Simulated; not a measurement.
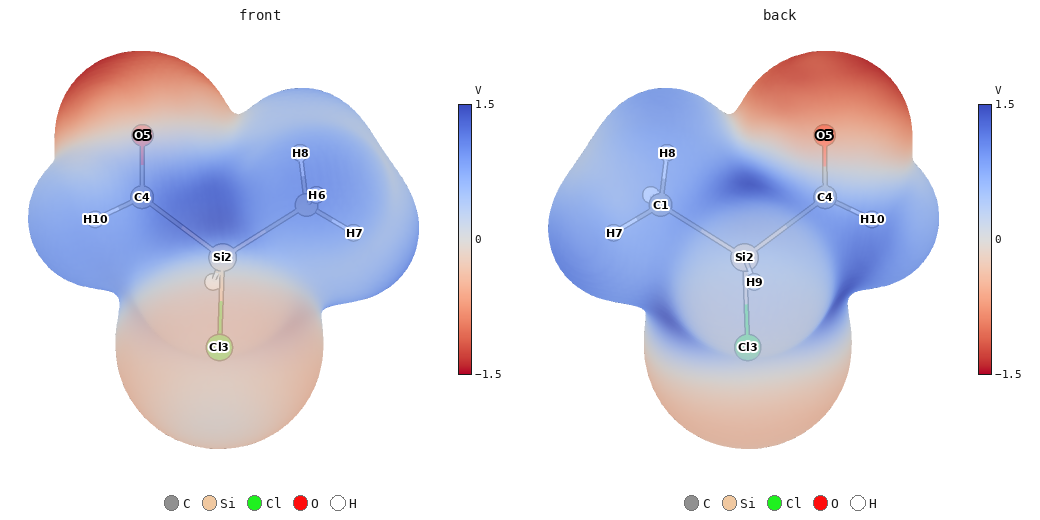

Figure. C₂H₅ClOSi. The molecular electrostatic potential painted on the density surface at 0.002 e/bohr³, seen from the front and from behind; red is negative and blue positive.

Method: UKS PBE0-D4/def2-SVP.

Input

```
crystal:
  periodic: [false, false, false]
  atoms:
    - { symbol: C, position_ang: [-0.6792, 1.1831, 0.1221] }
    - { symbol: Si, position_ang: [-0.2032, -0.4604, -0.4383] }
    - { symbol: Cl, position_ang: [0.3859, -0.3303, -2.4117] }
    - { symbol: C, position_ang: [1.2578, -1.1624, 0.5922] }
    - { symbol: O, position_ang: [1.2709, -0.8695, 1.7584] }
    - { symbol: H, position_ang: [0.1075, 1.9505, 0.0819] }
    - { symbol: H, position_ang: [-1.494, 1.6257, -0.5279] }
    - { symbol: H, position_ang: [-1.0725, 1.2228, 1.1284] }
    - { symbol: H, position_ang: [-1.3737, -1.3509, -0.4202] }
    - { symbol: H, position_ang: [1.8836, -1.8597, 0.118] }
magnetization:
  spin_polarized: true
basis:
  gaussian: { orbitals: def2-SVP }
hamiltonian:
  xc: pbe0
  dispersion: d4
relax:
  f_tol: 0.02
  max_steps: 50
output:
  orbitals: {}
```

Command:

```sh
dft run input.yaml --threads 2 --pin off --max-ram 3072MiB --backend cpu --events-out ev --progress --plain --runs-dir out
```

The fields are those of the relaxed geometry.

**Describe the electrostatic potential map.**

The most negative region (about −1.3 V) lies over O5, the most positive (about +1.4 V) over Si2. O5 is a likely acceptor of a hydrogen bond.

Timing: the PBE0-D4/def2-SVP relaxation behind this (10 atoms in its input) needed 2.3 min on 2 threads of Intel Xeon at 2.5 GHz (Skylake/Cascade Lake), with a peak memory of 0.33 GiB. The host was shared with other jobs. The program was a development build.
